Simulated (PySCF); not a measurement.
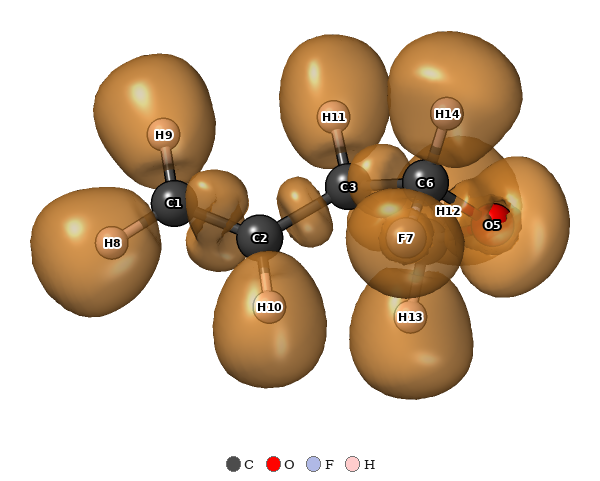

Figure. C5H7FO. Isosurface of the electron localisation function at 0.75 (orange), seen from one side. Core shells and regions of very low density are left out.

Geometry: GFN2-xTB.

The calculation used PBE0/def2-SVPD, SCF density, gas phase in PySCF 2.14.0.

```xyz
14

C     1.9772   -0.8163    0.8458
C     1.1471   -0.0270    0.1896
C    -0.3183   -0.2659    0.0936
C    -0.9581   -0.1753   -1.3077
O    -1.8547    0.8524   -0.8602
C    -1.2449    0.9317    0.3905
F    -0.5789    2.1181    0.5501
H     3.0323   -0.6115    0.8927
H     1.6366   -1.6995    1.3615
H     1.5051    0.8596   -0.3148
H    -0.6119   -1.1586    0.6457
H    -1.4995   -1.0579   -1.6505
H    -0.2888    0.1865   -2.0919
H    -1.9438    0.8631    1.2334
```

Question: Describe the localisation domains.

Answer: The surface consists of four regions between bonded C–C atoms (shared pairs), seven regions around hydrogen nuclei, one region on F in which the atom's valence shell and bonds are merged and one region on O in which the atom's valence shell and bonds are merged. Profiles from the grid: C–C (1.32 Å): the ELF peaks at about 0.90 between the atoms (a multiple bond). C–F (1.37 Å): the ELF peaks at about 0.85 between the atoms (a shared but strongly polarised pair).

The TDDFT PBE0/def2-SVPD run behind this (14 atoms in its input) needed 45 s on one thread of Intel Xeon Platinum 8259CL, with a peak memory of 0.82 GiB. The host was shared with other jobs, which can slow a run.
